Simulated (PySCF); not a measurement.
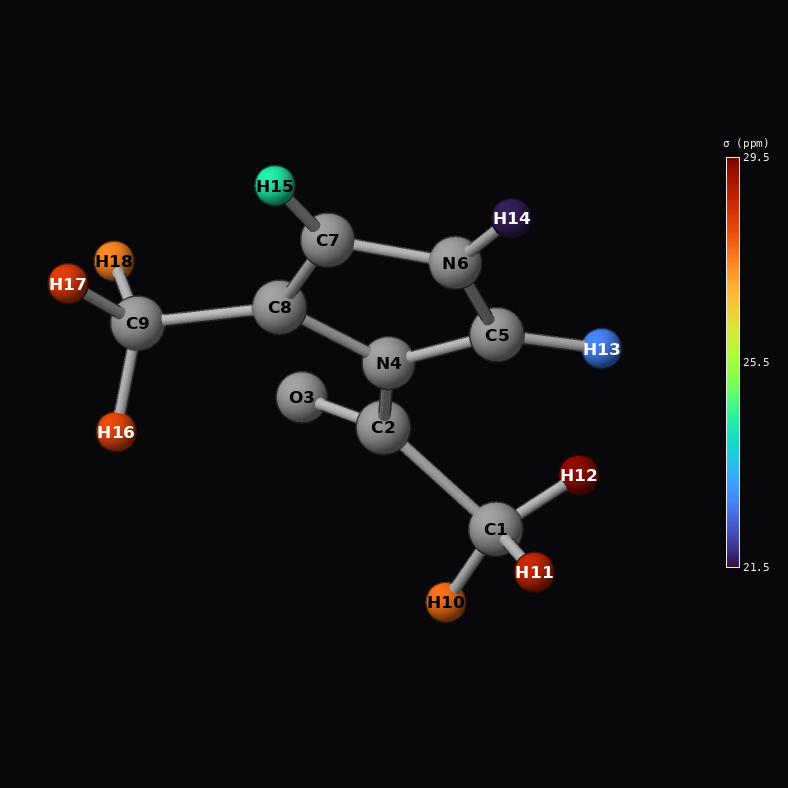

Atoms are coloured by their isotropic NMR shieldings (H only, the others grey). Charge +1, singlet. Geometry: a frame of a GFN2-xTB molecular-dynamics simulation, not a minimum. Level of theory: GIAO PBE0/pcSseg-1 NMR shielding, non-relativistic, gas phase (PySCF 2.14.0).

List the isotropic NMR shieldings of the H atoms.

| atom | σ (ppm) |
| --- | --- |
| H10 | 27.66 |
| H11 | 28.67 |
| H12 | 29.29 |
| H13 | 22.79 |
| H14 | 21.63 |
| H15 | 24.34 |
| H16 | 28.15 |
| H17 | 28.34 |
| H18 | 27.42 |

The PBE0/pcSseg-1 NMR shielding run behind this (18 atoms in its input) needed 94 s of wall time on one thread (processor not recorded).
